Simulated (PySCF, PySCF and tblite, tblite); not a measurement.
# C₆H₁₃N: a path driven as pyramidal inversion, and NMR exchange

Aim: the barrier and rate of pyramidal inversion in C₆H₁₃N (`CC1(C)CCNC1`), and what it does to NMR lines.

Computed with tblite 0.8.0 (tight binding) and PySCF 2.14.0 (DFT, with response routines of our own); each step states its level. Atoms count from 0 throughout.

## Step 1: The molecule as given

20 atoms, charge 0, multiplicity 1; geometry from: force field or distance geometry start.

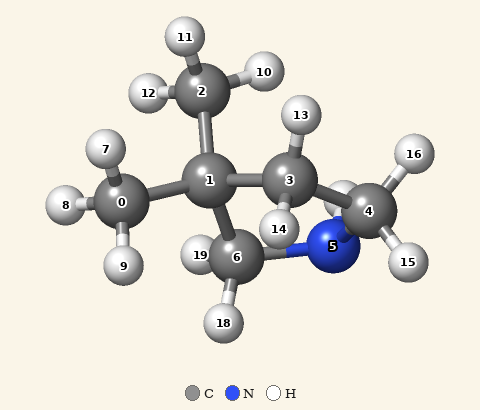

The starting geometry (carbon grey, nitrogen blue, hydrogen white), atoms numbered.

## Step 2: GFN2-xTB relaxation, start minimum

The job: settings as JSON, then the geometry in Å.

```
{"job": {"xc": "GFN2-xTB", "basis": "xTB", "kind": "relax"}, "charge": 0, "multiplicity": 1}
C     -1.558200     0.032400     1.194400
C     -0.469500     0.011700     0.125600
C     -1.062600     0.342700    -1.234400
C      0.681600     0.969100     0.463500
C      1.916500     0.317600    -0.145200
N      1.551400    -1.056400    -0.531600
C      0.267300    -1.332500     0.110600
H     -2.025700     1.030200     1.257400
H     -2.345900    -0.698000     0.967100
H     -1.177200    -0.205000     2.193900
H     -0.321400     0.374600    -2.033600
H     -1.564500     1.323700    -1.214000
H     -1.830500    -0.394400    -1.514300
H      0.519200     1.975900     0.094000
H      0.821400     1.037100     1.560200
H      2.750100     0.314500     0.567600
H      2.240800     0.878000    -1.037100
H      1.429300    -1.096500    -1.540900
H      0.451900    -1.704400     1.135400
H     -0.279200    -2.109800    -0.421600
```

Run with:

```bash
OMP_NUM_THREADS=1 python ens_run.py task.json out
```

One launch serves the whole session.

Output:

```text
step      E/eV     max force
  0    -609.62516    0.834
  1    -609.66119    0.295
  2    -609.66807    0.190
  3    -609.67379    0.150
  4    -609.67851    0.178
  5    -609.68161    0.120
  6    -609.68322    0.102
  7    -609.68424    0.067
  8    -609.68491    0.061
  9    -609.68528    0.038
 10    -609.68552    0.034
 11    -609.68576    0.037
 12    -609.68602    0.044
 13    -609.68625    0.031
 14    -609.68642    0.031
 15    -609.68657    0.029
 16    -609.68674    0.037
 17    -609.68692    0.034
 18    -609.68709    0.033
 19    -609.68730    0.037
 20    -609.68767    0.072
 21    -609.68838    0.121
 22    -609.68959    0.156
 23    -609.69118    0.143
 24    -609.69299    0.104
 25    -609.69494    0.098
 26    -609.69667    0.126
 27    -609.69877    0.130
 28    -609.70050    0.087
 29    -609.70189    0.107
 30    -609.70294    0.111
 31    -609.70329    0.210
 32    -609.70531    0.095
 33    -609.70630    0.053
 34    -609.70763    0.081
 35    -609.70840    0.098
 36    -609.70973    0.104
 37    -609.71153    0.084
 38    -609.71355    0.082
 39    -609.71472    0.065
 40    -609.71566    0.077
 41    -609.71642    0.072
 42    -609.71716    0.066
 43    -609.71799    0.061
 44    -609.71883    0.066
 45    -609.71981    0.078
 46    -609.72062    0.064
 47    -609.72133    0.079
 48    -609.72196    0.073
 49    -609.72257    0.059
 50    -609.72315    0.059
 51    -609.72378    0.060
 52    -609.72448    0.065
 53    -609.72514    0.064
 54    -609.72571    0.062
 55    -609.72627    0.055
 56    -609.72693    0.071
 57    -609.72770    0.073
 58    -609.72843    0.057
 59    -609.72880    0.077
 60    -609.72936    0.052
 61    -609.72977    0.046
 62    -609.73066    0.039
 63    -609.73099    0.044
 64    -609.73175    0.047
 65    -609.73226    0.042
 66    -609.73270    0.044
 67    -609.73313    0.052
 68    -609.73352    0.049
 69    -609.73431    0.041
 70    -609.73469    0.044
 71    -609.73534    0.055
 72    -609.73569    0.038
 73    -609.73602    0.038
 74    -609.73626    0.029
 75    -609.73640    0.020
 76    -609.73649    0.021
 77    -609.73653    0.014
 78    -609.73656    0.012
 79    -609.73659    0.009
 80    -609.73660    0.007
 81    -609.73661    0.005
 82    -609.73662    0.005
 83    -609.73662    0.004
 84    -609.73662    0.003
 85    -609.73663    0.003
 86    -609.73663    0.003
 87    -609.73663    0.004
 88    -609.73663    0.003
 89    -609.73664    0.003
 90    -609.73664    0.004
 91    -609.73664    0.004
 92    -609.73664    0.003
```

Gain 0.111 eV; displacement 0.49 Å root mean square.

## Step 3: Relaxed scan, inversion

The job: settings as JSON, then the geometry in Å.

```
{"job": {"xc": "GFN2-xTB", "basis": "xTB", "coordinate": [["t", [17, 4, 6, 5], 0.3333333333333333], ["t", [4, 6, 17, 5], 0.3333333333333333], ["t", [6, 17, 4, 5], 0.3333333333333333]], "kind": "drive"}, "charge": 0, "multiplicity": 1}
C     -1.363936     0.004946     1.291058
C     -0.478288     0.035897     0.047745
C     -1.334978     0.331680    -1.183949
C      0.667811     1.065348     0.185311
C      1.952022     0.214344     0.184525
N      1.635607    -0.997687    -0.553858
C      0.281308    -1.309934    -0.129121
H     -1.901405     0.945003     1.399676
H     -2.093225    -0.799396     1.215965
H     -0.765368    -0.156488     2.185074
H     -0.732751     0.303722    -2.090542
H     -1.789264     1.317756    -1.104719
H     -2.131267    -0.404101    -1.279186
H      0.671279     1.748651    -0.665090
H      0.577327     1.656618     1.094466
H      2.207914    -0.082599     1.206145
H      2.808189     0.727085    -0.252825
H      1.636482    -0.790308    -1.549482
H      0.352290    -1.822308     0.835285
H     -0.204894    -1.977549    -0.839515
```

Output:

```text
point  coordinate     E/eV
  0     30.500     -609.67485
  1     21.000     -609.54165
  2     10.400     -609.43662
  3     -0.300     -609.41694
  4    -10.700     -609.47489
  5    -20.700     -609.57717
  6    -29.800     -609.66659
  7    -37.500     -609.67597
```

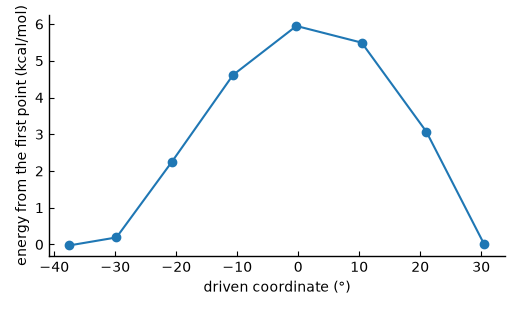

Energy along the scan.

## Step 4: Nudged elastic band, leg 1

The job, as its differences from that of step 3:

```diff
@@ -1,2 +1,2 @@
-{"job": {"xc": "GFN2-xTB", "basis": "xTB", "coordinate": [["t", [17, 4, 6, 5], 0.3333333333333333], ["t", [4, 6, 17, 5], 0.3333333333333333], ["t", [6, 17, 4, 5], 0.3333333333333333]], "kind": "drive"}, "charge": 0, "multiplicity": 1}
+{"job": {"xc": "GFN2-xTB", "basis": "xTB", "kind": "neb"}, "charge": 0, "multiplicity": 1}
 C     -1.363936     0.004946     1.291058
```

Output:

```text
image   E - E0 / eV
  0       0.0000
  1       0.0193
  2       0.0776
  3       0.3235
  4       0.2298
  5       0.0830
  6       0.0506
```

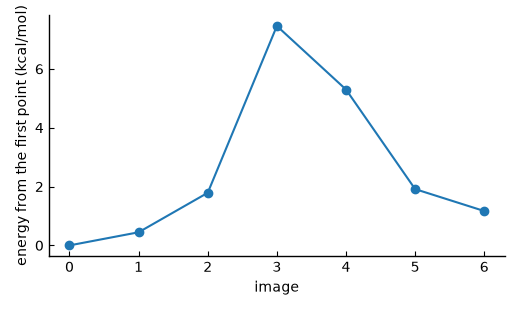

Energy along the band.

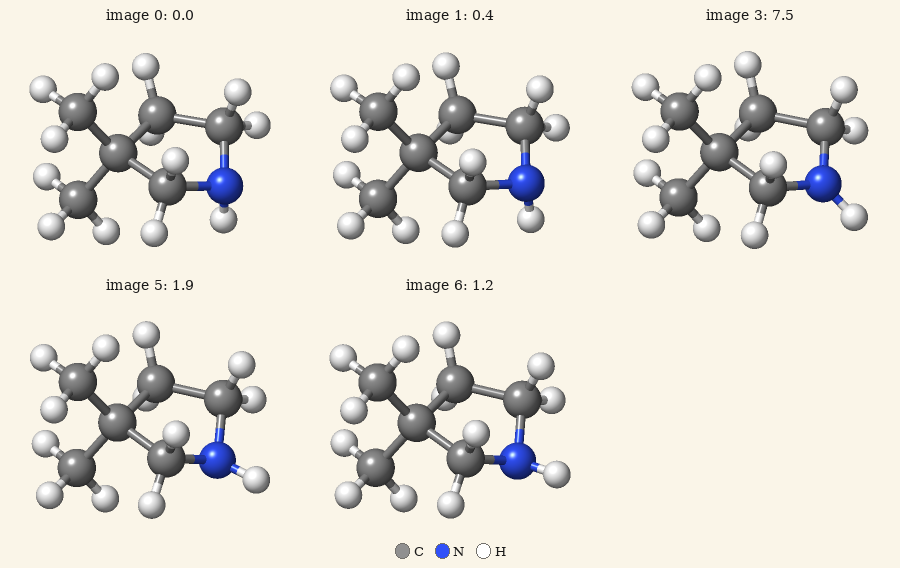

Images along the band, with energies in kcal/mol.

## Step 5: Saddle search, leg 1

The job: settings as JSON, then the geometry in Å.

```
{"job": {"xc": "GFN2-xTB", "basis": "xTB", "kind": "saddle"}, "charge": 0, "multiplicity": 1}
C     -1.375470    -0.017657     1.299918
C     -0.500191     0.046080     0.049996
C     -1.363272     0.381603    -1.166945
C      0.637359     1.083917     0.206056
C      1.951338     0.285737     0.105532
N      1.569595    -0.922325    -0.551953
C      0.244735    -1.297561    -0.178767
H     -1.898776     0.925507     1.447463
H     -2.116148    -0.809341     1.203866
H     -0.770286    -0.218710     2.180796
H     -0.757373     0.375926    -2.070292
H     -1.813607     1.366683    -1.057192
H     -2.162615    -0.347826    -1.282267
H      0.584698     1.819722    -0.595959
H      0.567109     1.613076     1.155119
H      2.340283     0.082844     1.120716
H      2.722347     0.819538    -0.452777
H      2.128388    -1.404706    -1.222127
H      0.243400    -1.879473     0.760974
H     -0.231513    -1.903033    -0.952159
```

Output:

```text
step      E/eV     max force
  0    -609.41317   0.0616
  1    -609.41394   0.0095
  2    -609.41395   0.0017
  3    -609.35000   0.9175
  4    -609.42536   0.1027
  5    -609.43035   0.1827
  6    -609.42800   0.0337
  7    -609.43150   0.0532
  8    -609.43552   0.0489
  9    -609.44187   0.0516
 10    -609.44857   0.0937
 11    -609.44472   0.0240
 12    -609.44869   0.0372
 13    -609.45282   0.0416
 14    -609.45709   0.0306
 15    -609.46287   0.0595
 16    -609.45947   0.0259
 17    -609.46275   0.0320
 18    -609.46597   0.0329
 19    -609.46904   0.0256
 20    -609.47305   0.0401
 21    -609.47656   0.0464
 22    -609.47940   0.0476
 23    -609.48134   0.0643
 24    -609.48227   0.0405
 25    -609.48256   0.0386
 26    -609.48259   0.0052
 27    -609.48259   0.0035
lowest wavenumbers (cm-1): -579.8 113.0 159.9 205.5 234.3 299.1
```

Point group C1; 1 imaginary mode, 580i cm⁻¹, carried by H17, N5. It was not shown to link both ends.

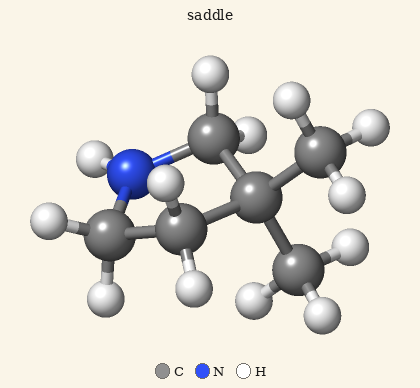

The saddle point.

## Step 6: Saddle search, leg 1

The job: settings as JSON, then the geometry in Å.

```
{"job": {"xc": "GFN2-xTB", "basis": "xTB", "kind": "saddle"}, "charge": 0, "multiplicity": 1}
C     -1.376028    -0.025293     1.296669
C     -0.499483     0.044529     0.049146
C     -1.365655     0.386494    -1.162778
C      0.636668     1.083686     0.209235
C      1.953902     0.294322     0.098111
N      1.567294    -0.915618    -0.552629
C      0.242167    -1.297221    -0.185216
H     -1.899120     0.916262     1.446775
H     -2.115816    -0.816331     1.194627
H     -0.774383    -0.231117     2.178536
H     -0.765711     0.383680    -2.069166
H     -1.813925     1.370873    -1.043655
H     -2.165308    -0.341799    -1.278640
H      0.573758     1.828555    -0.582947
H      0.570263     1.603958     1.162866
H      2.359427     0.107537     1.111410
H      2.716433     0.827035    -0.475867
H      2.149437    -1.431097    -1.176313
H      0.232270    -1.890581     0.748019
H     -0.226189    -1.897873    -0.968183
```

Output:

```text
step      E/eV     max force
  0    -609.41694   0.2060
  1    -609.41390   0.0648
  2    -609.41395   0.0093
  3    -609.41397   0.0075
  4    -609.41403   0.0141
  5    -609.41427   0.0108
  6    -609.41541   0.0375
  7    -609.41468   0.0103
  8    -609.41546   0.0220
  9    -609.41657   0.0220
 10    -609.41800   0.0229
 11    -609.41977   0.0149
 12    -609.42257   0.0425
 13    -609.42089   0.0085
 14    -609.42259   0.0168
 15    -609.42448   0.0199
 16    -609.42660   0.0147
 17    -609.42978   0.0366
 18    -609.42786   0.0112
 19    -609.42971   0.0169
 20    -609.43168   0.0205
 21    -609.43378   0.0171
 22    -609.43685   0.0326
 23    -609.44014   0.0416
 24    -609.44360   0.0469
 25    -609.44718   0.0525
 26    -609.45056   0.0346
 27    -609.45532   0.0776
 28    -609.45257   0.0247
 29    -609.45526   0.0343
 30    -609.45788   0.0410
 31    -609.46048   0.0307
 32    -609.46394   0.0551
 33    -609.46721   0.0738
 34    -609.47032   0.0794
 35    -609.47321   0.0765
 36    -609.47660   0.0724
 37    -609.47968   0.1898
 38    -609.47823   0.0376
 39    -609.48006   0.0628
 40    -609.48140   0.0814
 41    -609.48229   0.0525
 42    -609.48256   0.0403
 43    -609.48259   0.0024
lowest wavenumbers (cm-1): -578.7 113.2 160.6 205.6 234.4 299.2
```

Point group C1; 1 imaginary mode, 579i cm⁻¹, carried by H17, N5. It was not shown to link both ends.

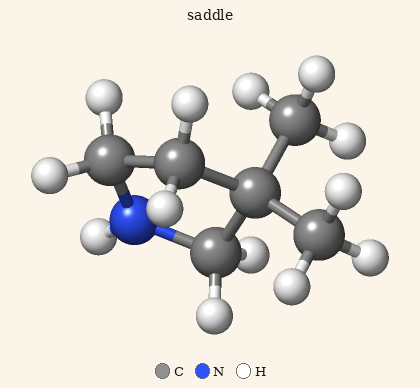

The saddle point.

## Step 7: Shieldings, start: revPBE/pcSseg-1

The job: settings as JSON, then the geometry in Å.

```
{"job": {"kind": "nmr", "xc": "revPBE", "basis": "pcSseg-1", "pop": false}, "charge": 0, "multiplicity": 1}
C     -1.363936     0.004946     1.291058
C     -0.478288     0.035897     0.047745
C     -1.334978     0.331680    -1.183949
C      0.667811     1.065348     0.185311
C      1.952022     0.214344     0.184525
N      1.635607    -0.997687    -0.553858
C      0.281308    -1.309934    -0.129121
H     -1.901405     0.945003     1.399676
H     -2.093225    -0.799396     1.215965
H     -0.765368    -0.156488     2.185074
H     -0.732751     0.303722    -2.090542
H     -1.789264     1.317756    -1.104719
H     -2.131267    -0.404101    -1.279186
H      0.671279     1.748651    -0.665090
H      0.577327     1.656618     1.094466
H      2.207914    -0.082599     1.206145
H      2.808189     0.727085    -0.252825
H      1.636482    -0.790308    -1.549482
H      0.352290    -1.822308     0.835285
H     -0.204894    -1.977549    -0.839515
```

Output:

```text
coarse grid: 15640 points
cycle   1  E = -290.9183963358  dE =  4.935e-01  |g| = 6.297e-01  |ddm| = 3.866e+00
cycle   2  E = -290.7692312780  dE =  1.492e-01  |g| = 9.841e-01  |ddm| = 1.802e+00
cycle   3  E = -291.0277825383  dE = -2.586e-01  |g| = 9.748e-02  |ddm| = 1.198e+00
cycle   4  E = -291.0295458174  dE = -1.763e-03  |g| = 3.619e-02  |ddm| = 1.249e-01
cycle   5  E = -291.0298328163  dE = -2.870e-04  |g| = 6.686e-03  |ddm| = 3.632e-02
cycle   6  E = -291.0298421985  dE = -9.382e-06  |g| = 1.797e-03  |ddm| = 8.034e-03
final grid: 148080 points
cycle   7  E = -291.0770119525  dE = -7.284e-05  |g| = 1.570e-02  |ddm| = 5.368e-02
cycle   8  E = -291.0769071838  dE =  1.048e-04  |g| = 2.548e-02  |ddm| = 3.971e-02
cycle   9  E = -291.0770759663  dE = -1.688e-04  |g| = 1.839e-03  |ddm| = 2.621e-02
cycle  10  E = -291.0770766653  dE = -6.990e-07  |g| = 5.744e-04  |ddm| = 2.423e-03
cycle  11  E = -291.0770767363  dE = -7.098e-08  |g| = 1.023e-04  |ddm| = 5.380e-04
cycle  12  E = -291.0770767378  dE = -1.497e-09  |g| = 5.852e-05  |ddm| = 1.519e-04
cycle  13  E = -291.0770767385  dE = -7.346e-10  |g| = 6.313e-06  |ddm| = 6.354e-05
converged SCF energy = -291.0770767385

GIAO shielding tensors (ppm)
atom      isotropic    diamagn.    paramagn.     s11        s22        s33       span
  0 C      152.080     245.870     -93.790    137.010    140.387    178.844     41.834
  1 C      139.983     248.500    -108.517    109.048    154.721    156.180     47.132
  2 C      149.717     246.673     -96.956    127.792    142.154    179.205     51.413
  3 C      134.935     249.045    -114.110    107.229    133.364    164.211     56.981
  4 C      127.323     247.802    -120.479     84.178    132.708    165.083     80.905
  5 N      191.980     320.773    -128.793    144.987    209.057    221.896     76.909
  6 C      114.120     247.077    -132.957     77.018    119.200    146.143     69.125
  7 H       30.426      30.881      -0.455     26.706     27.897     36.674      9.968
  8 H       30.734      30.886      -0.152     26.903     28.318     36.980     10.077
  9 H       30.651      31.395      -0.744     26.662     28.885     36.406      9.743
 10 H       30.711      32.040      -1.329     26.924     29.156     36.052      9.128
 11 H       30.655      31.220      -0.566     26.856     28.483     36.625      9.768
 12 H       30.803      31.305      -0.502     27.091     28.012     37.305     10.214
 13 H       30.463      33.020      -2.557     25.896     30.018     35.474      9.579
 14 H       30.195      32.701      -2.506     26.346     29.252     34.985      8.639
 15 H       28.858      30.409      -1.551     23.512     27.659     35.403     11.891
 16 H       28.554      29.601      -1.047     23.951     26.721     34.990     11.038
 17 H       30.386      33.970      -3.584     23.963     28.361     38.833     14.870
 18 H       29.116      31.864      -2.748     23.506     29.691     34.151     10.645
 19 H       29.011      32.023      -3.012     25.301     28.541     33.191      7.890
```

Wall time 32 s (1 thread of Arm Neoverse V2, shared host); peak memory 0.69 GiB.

This run: HOMO -4.95 eV, LUMO 0.49 eV; dipole 1.20 D.

(Continued in part 2 of 3.)
